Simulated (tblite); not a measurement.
## C$_{3}$H$_{6}$F$_{2}$: molecular dynamics

System: C$_{3}$H$_{6}$F$_{2}$, SMILES FF.C1CC1.
Method: GFN2-xTB Langevin dynamics, gas phase (tblite 0.8.0).

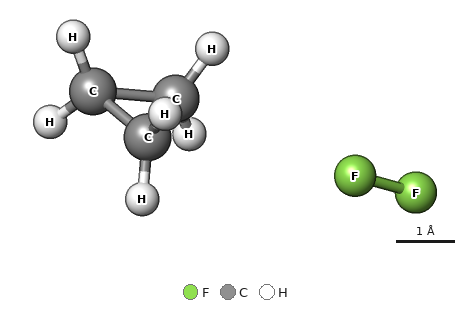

Fig. 1: The input geometry (ball-and-stick view, seen at a tilt). Bond lengths as drawn: C–C 1.50 Å, C–H 1.08 Å and F–F 1.40 Å.

### The input
```
{"job": {"kind": "md", "xc": "GFN2-xTB", "basis": "xTB", "temperature": 100.0, "steps": 2000}, "charge": 0, "multiplicity": 1, "parts": [{"atoms": "0-1", "charge": 0, "multiplicity": 1}, {"atoms": "2-10", "charge": 0, "multiplicity": 1}]}
F      1.101870    -0.037842     0.273107
F     -0.294419     0.021425     0.407460
C     -3.057115     0.394503    -1.532991
C     -4.473328     0.139609    -1.943809
C     -4.005324    -0.264168    -0.580806
H     -2.757902     1.412145    -1.333655
H     -2.279021    -0.206573    -1.977999
H     -5.141702     0.983347    -2.024934
H     -4.664474    -0.635305    -2.670692
H     -4.352639     0.303798     0.268783
H     -3.875539    -1.315373    -0.373195
```

The first line tells a small driver script what to run in tblite; the rest is the geometry in Å.

Run as:
```bash
OMP_NUM_THREADS=1 python <driver script> task.json out
```

### What the program printed
```
t/fs     T/K      E/eV
    0.0    99.5   -510.70134
   75.0    80.8   -510.62269
  150.0    59.5   -510.62130
  225.0    82.1   -510.61860
  300.0   113.2   -510.60667
  375.0    94.7   -510.63817
  450.0   110.6   -510.62476
  525.0   161.9   -510.61035
  600.0   155.1   -510.62853
  675.0    97.6   -510.59873
  750.0    94.0   -510.54515
  825.0   111.8   -510.58835
  900.0    97.5   -510.53815
  975.0    62.6   -510.60944
```

### Trajectory as extended XYZ (Å, eV, eV/Å), 14 frames, from step=0 to step=1950
```
11
Properties=species:S:1:pos:R:3:forces:R:3 step=0 time_fs=0.0 energy=-510.70134 temperature=99.5
F     4.1746   -0.1102    1.3175    0.0040   0.0000  -0.0020
F     2.7783   -0.0509    1.4519   -0.0080   0.0000   0.0040
C     0.0156    0.3222   -0.4886    0.0000   0.0000   0.0000
C    -1.4006    0.0673   -0.8994   -0.0030  -0.0010   0.0070
C    -0.9326   -0.3365    0.4636    0.0040   0.0010   0.0000
H     0.3148    1.3398   -0.2892    0.0060  -0.0060  -0.0020
H     0.7937   -0.2789   -0.9336   -0.0040   0.0050   0.0010
H    -2.0690    0.9110   -0.9805    0.0000  -0.0050  -0.0060
H    -1.5918   -0.7076   -1.6263    0.0000   0.0060   0.0060
H    -1.2799    0.2315    1.3132    0.0000  -0.0040  -0.0030
H    -0.8028   -1.3877    0.6712    0.0010   0.0050  -0.0040
11
Properties=species:S:1:pos:R:3:forces:R:3 step=150 time_fs=75.0 energy=-510.62269 temperature=80.8
F     4.1397   -0.2184    1.3042   -0.4710   0.1080   0.0400
F     2.7196    0.1079    1.4258    0.4650  -0.1070  -0.0410
C    -0.1389    0.4184   -0.3992   -0.3480   0.2310   0.1090
C    -1.4195    0.0060   -1.0178   -0.7360  -0.4630  -0.2510
C    -1.0575   -0.4919    0.3426    0.3560  -0.8240  -0.0570
H    -0.0542    1.4143   -0.0121    0.1980   0.2570  -0.0990
H     0.7140   -0.0013   -0.8680    0.7570  -0.0810  -0.0050
H    -2.2616    0.6638   -1.1196   -0.0320   0.3520   0.0720
H    -1.3954   -0.7276   -1.8113    0.1260   0.0610  -0.0880
H    -1.5783   -0.1078    1.1914   -0.1800   0.1440   0.2930
H    -0.7689   -1.5398    0.4390   -0.1360   0.3220   0.0260
11
Properties=species:S:1:pos:R:3:forces:R:3 step=300 time_fs=150.0 energy=-510.62130 temperature=59.5
F     4.0115   -0.2214    1.1153   -0.0090   0.0020   0.0010
F     2.7214    0.2507    1.4096    0.0120  -0.0010   0.0070
C    -0.1403    0.5569   -0.3656   -1.3230  -0.3910   0.3470
C    -1.3876    0.0619   -1.0768    0.6690   0.6390   0.4700
C    -1.0340   -0.4936    0.2696    1.2300  -0.6120  -1.3020
H    -0.1700    1.5365    0.0721    0.0190   0.2000   0.0360
H     0.8041    0.2879   -0.7644    0.5450  -0.2670  -0.1240
H    -2.1903    0.7876   -1.1531    0.0070  -0.4020  -0.1460
H    -1.1746   -0.5606   -1.9265   -0.3890  -0.0140  -0.1830
H    -1.6115   -0.2450    1.1112   -0.4950   0.2750   0.7390
H    -0.6459   -1.5241    0.2648   -0.2670   0.5710   0.1560
11
Properties=species:S:1:pos:R:3:forces:R:3 step=450 time_fs=225.0 energy=-510.61860 temperature=82.1
F     3.8380   -0.1632    1.0865    0.1440  -0.0690  -0.0520
F     2.6196    0.3860    1.4832   -0.1470   0.0710   0.0580
C    -0.1756    0.6047   -0.4358    0.4700   0.2200  -0.1230
C    -1.3623    0.0283   -1.1057   -0.1180  -0.6010  -0.5710
C    -0.9185   -0.4859    0.2288   -0.0060  -0.8200  -0.3780
H    -0.1570    1.6032   -0.0445   -0.3230   0.1850   0.1710
H     0.7467    0.3499   -0.8908    0.8440  -0.1790  -0.1950
H    -2.2477    0.6108   -1.1929   -0.5190   0.2810   0.1020
H    -1.2033   -0.6162   -1.9827   -0.0250   0.3460   0.4850
H    -1.4951   -0.3092    1.0950   -0.5640   0.4730   0.6240
H    -0.5118   -1.4889    0.2603    0.2440   0.0930  -0.1230
11
Properties=species:S:1:pos:R:3:forces:R:3 step=600 time_fs=300.0 energy=-510.60667 temperature=113.2
F     3.7390   -0.0960    1.3568   -0.1970   0.0680  -0.0040
F     2.3987    0.3738    1.3187    0.2020  -0.0690   0.0150
C    -0.1776    0.5377   -0.4960    0.2360   0.0980  -0.0470
C    -1.4185   -0.0729   -1.0461    0.0660  -0.7100  -0.2500
C    -0.8307   -0.6116    0.2247    1.3540  -0.0590  -0.9990
H    -0.1739    1.5205   -0.0578   -0.2020   0.1100   0.0180
H     0.7510    0.3133   -1.0079   -0.1250   0.0930  -0.0290
H    -2.3685    0.4147   -0.9621   -0.1290   0.3430  -0.0130
H    -1.3260   -0.6643   -1.9667   -0.0500   0.2130   0.5220
H    -1.2522   -0.4007    1.1653   -0.6320   0.0390   0.6900
H    -0.2095   -1.5022    0.1831   -0.5240  -0.1260   0.0960
11
Properties=species:S:1:pos:R:3:forces:R:3 step=750 time_fs=375.0 energy=-510.63817 temperature=94.7
F     3.4864   -0.2546    1.5781   -0.0820   0.0510  -0.0240
F     2.3082    0.4269    1.1625    0.1000  -0.0520   0.0430
C    -0.0418    0.3581   -0.5705   -0.4730   0.6170   0.1830
C    -1.3582   -0.2277   -0.9879    0.2580  -0.4150  -1.1190
C    -0.5588   -0.8619    0.0976    0.1580  -1.0380  -0.4870
H    -0.1050    1.2955   -0.0125    0.3490  -0.3410  -0.2750
H     0.7585    0.2499   -1.2762    0.2650   0.2000   0.0660
H    -2.2790    0.2838   -0.8026   -0.1770   0.1590   0.2860
H    -1.3541   -0.7221   -1.9707   -0.1090   0.1610   0.5260
H    -0.9371   -0.7908    1.0892   -0.0650   0.0160   0.5260
H    -0.0928   -1.8330   -0.1433   -0.2230   0.6440   0.2760
11
Properties=species:S:1:pos:R:3:forces:R:3 step=900 time_fs=450.0 energy=-510.62476 temperature=110.6
F     3.3069   -0.3077    1.7329    0.1090  -0.0950   0.0580
F     2.3370    0.5487    1.1992   -0.0640   0.0890  -0.0190
C     0.0725    0.3218   -0.6773   -0.8000   0.0560   0.3250
C    -1.3382   -0.1349   -0.9879    0.3040  -0.0480  -0.4700
C    -0.4687   -0.9585   -0.1157    0.6350  -0.4070  -0.3500
H     0.1706    1.1918   -0.0126    0.0450  -0.5150  -0.4990
H     0.8144    0.2049   -1.4359    0.2860   0.2560  -0.2200
H    -2.1189    0.4458   -0.5503   -0.3690   0.1120   0.3000
H    -1.6261   -0.5539   -1.9471    0.3040   0.2810  -0.0090
H    -0.6897   -1.0495    0.9150   -0.1210   0.0460   0.7680
H    -0.0234   -1.8652   -0.5332   -0.3290   0.2250   0.1150
11
Properties=species:S:1:pos:R:3:forces:R:3 step=1050 time_fs=525.0 energy=-510.61035 temperature=161.9
F     3.1181   -0.3286    2.0291   -0.1570   0.2320  -0.1220
F     2.3716    0.7459    1.4555    0.1710  -0.2380   0.1380
C     0.1778    0.2388   -0.8261   -0.9830   0.6900   0.8650
C    -1.2937    0.0010   -1.1303    1.7030  -0.9110  -0.8870
C    -0.5230   -0.9517   -0.2520   -0.2530   0.4500  -0.2770
H     0.3871    1.1008   -0.1746   -0.0320  -0.6070  -0.1570
H     0.9246    0.1127   -1.5597    0.3940  -0.1770  -0.7730
H    -2.0147    0.6266   -0.6973   -0.6740   0.6410   0.3740
H    -1.4883   -0.3129   -2.1548   -0.2050   0.0280   0.3360
H    -0.7433   -0.8694    0.7894   -0.1090  -0.2960   0.4560
H    -0.3293   -1.9524   -0.6136    0.1440   0.1880   0.0470
11
Properties=species:S:1:pos:R:3:forces:R:3 step=1200 time_fs=600.0 energy=-510.62853 temperature=155.1
F     2.9825   -0.2252    2.3835   -0.0540   0.1050  -0.0880
F     2.4782    0.8116    1.5688    0.0490  -0.1080   0.0870
C     0.2515    0.1729   -1.0336    0.3210  -0.0110   0.2740
C    -1.2091   -0.0812   -1.2402    0.7200  -0.3630  -0.4120
C    -0.4588   -0.9005   -0.2578    0.3250  -0.4560  -0.2810
H     0.5595    1.0360   -0.4501   -0.1790   0.0090  -0.2070
H     0.9760   -0.0540   -1.8142   -0.3360  -0.2300   0.2360
H    -1.8575    0.6308   -0.8387   -0.9880   0.9270   0.3890
H    -1.5460   -0.5219   -2.1565    0.0130  -0.1250  -0.2670
H    -0.6799   -0.7392    0.7697    0.0370   0.2970   0.6300
H    -0.2664   -1.9468   -0.4318    0.0910  -0.0450  -0.3590
11
Properties=species:S:1:pos:R:3:forces:R:3 step=1350 time_fs=675.0 energy=-510.59873 temperature=97.6
F     2.9860   -0.1840    2.5397    0.0140  -0.0520   0.0350
F     2.6462    0.8556    1.6673   -0.0230   0.0510  -0.0440
C     0.3101    0.3207   -1.1926    0.5970  -0.2560   0.2220
C    -1.1044   -0.1161   -1.3197    0.7120  -0.5510   0.4180
C    -0.1913   -0.8493   -0.3480    0.3040   0.6940  -1.6060
H     0.5466    1.2654   -0.6723   -0.1210  -0.6560  -0.5010
H     0.9714    0.0578   -2.0304   -0.2330   0.3360   0.5570
H    -1.8022    0.5036   -0.8354   -0.9110   0.5930   0.3010
H    -1.4538   -0.5409   -2.2439    0.0840  -0.2750   0.0340
H    -0.3231   -0.6483    0.6835   -0.1970   0.0020   0.6390
H     0.2059   -1.8312   -0.5721   -0.2270   0.1150  -0.0560
11
Properties=species:S:1:pos:R:3:forces:R:3 step=1500 time_fs=750.0 energy=-510.54515 temperature=94.0
F     3.1703   -0.2426    2.4580   -0.0690   0.3330  -0.2220
F     2.9397    0.9425    1.6944    0.0590  -0.3350   0.2120
C     0.3451    0.2915   -1.2949    0.9290   1.0970  -0.1120
C    -1.0277   -0.2409   -1.3779    0.0940  -0.8470  -0.3160
C    -0.0284   -0.8580   -0.4168   -0.3950   0.2950  -1.7130
H     0.4472    1.2999   -0.8242    0.2120  -1.0130  -0.4700
H     1.0144    0.1069   -2.1525   -0.3610   0.2350   0.6610
H    -1.8382    0.3270   -0.9903   -0.3630   0.3250   0.4030
H    -1.3101   -0.7453   -2.2915    0.0830  -0.2840   0.1040
H    -0.1859   -0.6489    0.5777   -0.3440   0.5250   2.0220
H     0.3710   -1.8403   -0.5341    0.1550  -0.3330  -0.5680
11
Properties=species:S:1:pos:R:3:forces:R:3 step=1650 time_fs=825.0 energy=-510.58835 temperature=111.8
F     3.3911   -0.2220    2.4590    0.0020  -0.5480   0.2470
F     3.3772    1.0240    1.8856   -0.0100   0.5470  -0.2550
C     0.3480    0.2662   -1.3477    0.1460   0.7100  -0.1240
C    -0.9967   -0.4133   -1.3481    0.6750  -0.6420  -0.5450
C     0.1294   -0.9346   -0.4793   -0.2270   0.3620  -1.5160
H     0.4220    1.2645   -0.8522   -0.0140  -0.9640  -0.5980
H     0.9870    0.1450   -2.2457   -0.4830   0.2220   0.7910
H    -1.8302    0.1024   -0.9008    0.0150  -0.1230   0.0630
H    -1.2505   -1.0305   -2.2326    0.0750   0.5750   0.6740
H     0.0756   -0.8308    0.5540   -0.1540   0.3180   1.4500
H     0.6495   -1.8201   -0.7760   -0.0240  -0.4550  -0.1870
11
Properties=species:S:1:pos:R:3:forces:R:3 step=1800 time_fs=900.0 energy=-510.53815 temperature=97.5
F     3.5320   -0.2336    2.4879    0.0600   0.4640  -0.1800
F     3.7165    1.1213    1.9709   -0.0660  -0.4650   0.1740
C     0.3195    0.1573   -1.3283   -0.1140   1.7950   0.4280
C    -1.0397   -0.5119   -1.3148    0.2750  -0.4490  -1.1050
C     0.1012   -1.0526   -0.5216   -0.0420  -0.3130  -0.1740
H     0.4464    1.1532   -0.8024   -0.3660  -1.2560  -0.6300
H     0.9570    0.1002   -2.1897   -0.0290  -0.0900  -0.2590
H    -1.8221    0.0034   -0.7986   -0.2700   0.0440   0.0660
H    -1.3745   -1.1121   -2.2076    0.3960   0.8860   1.0050
H     0.0954   -1.0133    0.5355   -0.0790   0.1370   0.7620
H     0.5678   -1.9216   -0.9136    0.2360  -0.7520  -0.0880
11
Properties=species:S:1:pos:R:3:forces:R:3 step=1950 time_fs=975.0 energy=-510.60944 temperature=62.6
F     3.5123   -0.2398    2.3460   -0.0810  -0.3140   0.0840
F     3.8318    1.0593    1.9881    0.0740   0.3120  -0.0900
C     0.3256    0.0418   -1.1573    0.5110   0.5040   0.1640
C    -0.9935   -0.6367   -1.0521   -0.8220  -0.3900  -1.0840
C     0.2232   -1.2833   -0.4727   -0.6150   0.5850   0.1180
H     0.5924    0.9492   -0.5925   -0.4550  -0.6070  -0.1300
H     0.8002    0.0464   -2.1210    0.0560  -0.0090  -0.2660
H    -1.7497   -0.2723   -0.3824   -0.0320   0.2120   0.1740
H    -1.4628   -1.0596   -1.9824    0.6800   0.4320   0.9510
H     0.2535   -1.2924    0.5959    0.2330  -0.1150   0.3660
H     0.5861   -2.1515   -0.9518    0.4520  -0.6090  -0.2880
```

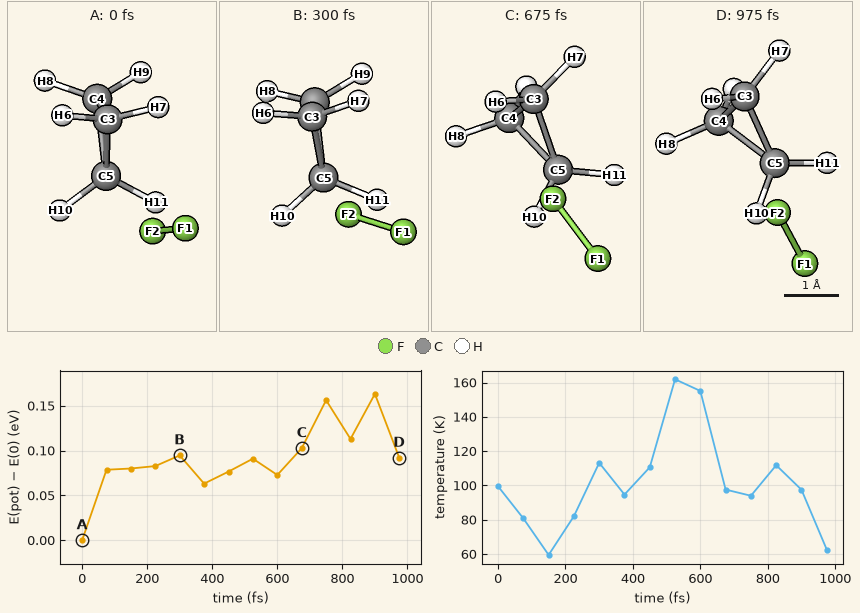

Fig. 2: Frames of the molecular dynamics (ball-and-stick, seen at an oblique angle) above the curves, on which the letters mark them. The trajectory kept here has 14 frames over 975 fs. The temperature starts at 100 K, ranges from 60 to 162 K and averages 112 K over the second half. The potential energy ends 0.092 eV above its first value. After an unweighted best fit of the last frame on the first, the root-mean-square displacement is 0.90 Å, and F1 has moved furthest (1.61 Å).

### Key numbers

```tsv
quantity	value
outcome	finished
mean temperature over the second half	112 K
trajectory	14 frames kept, 975 fs
hardware	1 CPU thread, shared host
wall time	5.9 s
peak memory	0.37 GiB
```

Hardware used: one thread of Intel Xeon Platinum 8488C. The machine was shared with other jobs.
